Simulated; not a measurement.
# Amorphous 90TeO₂–10Bi₂O₃ (mol %): pair distribution functions

Amorphous 90TeO₂–10Bi₂O₃ (mol %) at 5.85 g/cm³. 96 atoms were held at 1800 K for 1 ps with the machine-learned potential MACE-MP-0b2 and cooled to 300 K within 6.6 ps, a quench that leaves the atoms little time to order. After that the atoms were relaxed with revPBE in the fixed cell. The density was set from the start. At this density revPBE finds a pressure of 3.4 GPa: the cell would rather grow. g(r) compares the number of pairs at each distance with that of a uniform spread of atoms, here smoothed by 0.09 Å. Other pairs aren't drawn.

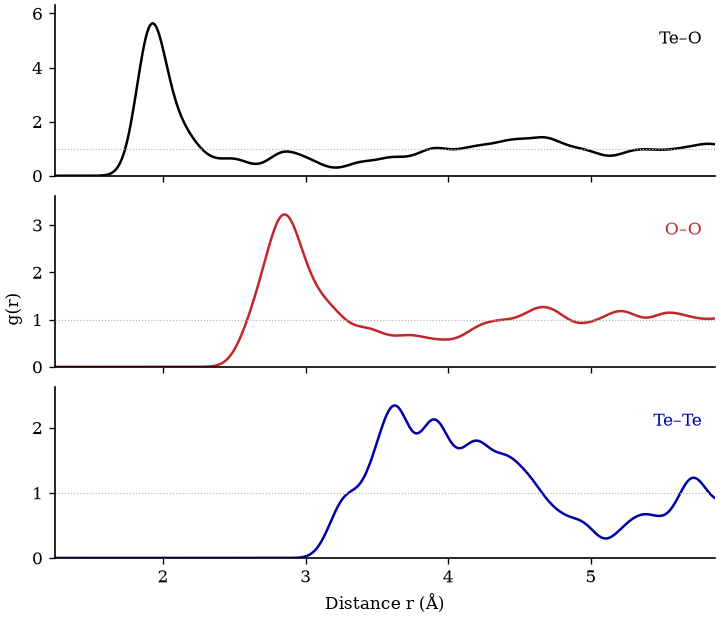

g(r) of Te–O peaks at 1.9 Å. Counted to 2.4 Å, a Te atom has 3.6 O neighbours on average, and 0.1 Å less or more makes that 3.4 or 3.8. The curves end at 5.9 Å, half the width of the periodic box.

Values given without a source come from calculations.

Cost of the run (relaxation of atoms, revPBE, Bi2Te9O21, 96 atoms, k-mesh 1×1×1, cutoff 420 eV): 18 min of wall time on 4 threads of Arm Neoverse V2, shared host.
